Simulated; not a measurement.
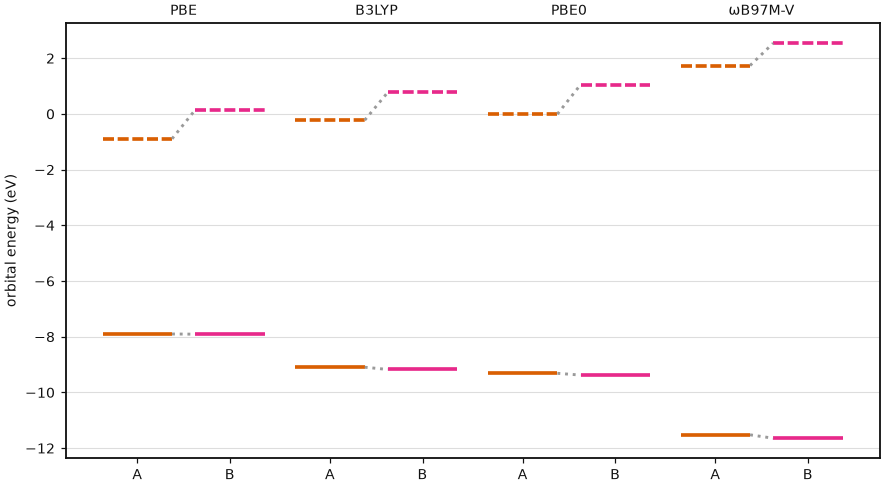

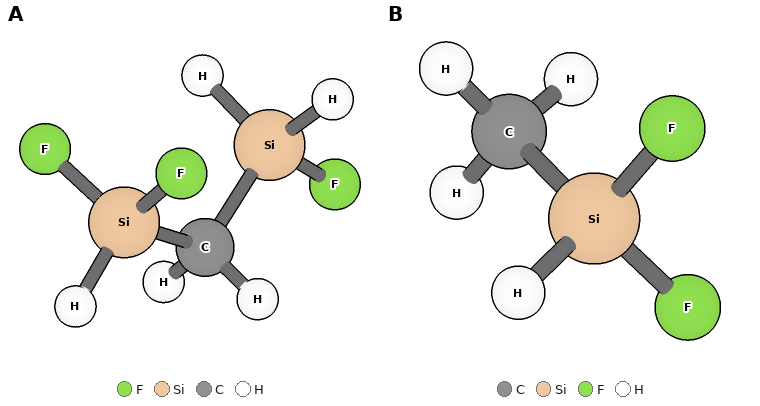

One change: A, CH₅F₃Si₂ (SMILES F[SiH2]C[SiH](F)F), becomes B, CH₄F₂Si (SMILES C[SiH](F)F). SiH₂F (bound through Si) on C is replaced by H. HOMO (solid) and LUMO (dashed) computed in def2-TZVPP at PBE0-D4/def2-TZVP geometries, both minima by their frequencies, gas phase. Empty levels above zero depend strongly on the basis.

Question: What does the change do to HOMO and LUMO?

Answer: PBE: the HOMO hardly moves, the LUMO rises by 1.04 eV, and the separation goes from 7.01 to 8.05 eV. B3LYP: the HOMO falls by 0.08 eV, the LUMO rises by 1.00 eV, and the separation goes from 8.87 to 9.95 eV. PBE0: the HOMO falls by 0.06 eV, the LUMO rises by 1.05 eV, and the separation goes from 9.31 to 10.42 eV. ωB97M-V: the HOMO falls by 0.12 eV, the LUMO rises by 0.80 eV, and the separation goes from 13.26 to 14.18 eV.

Question: Do the functionals agree on the effect?

Answer: They agree on the direction for both levels; the HOMO shift lies between −0.12 and −0.01 eV and the LUMO shift between 0.80 and 1.05 eV, while the separations themselves differ by up to 6.3 eV between functionals.

Caveats: one conformer of each flexible molecule.
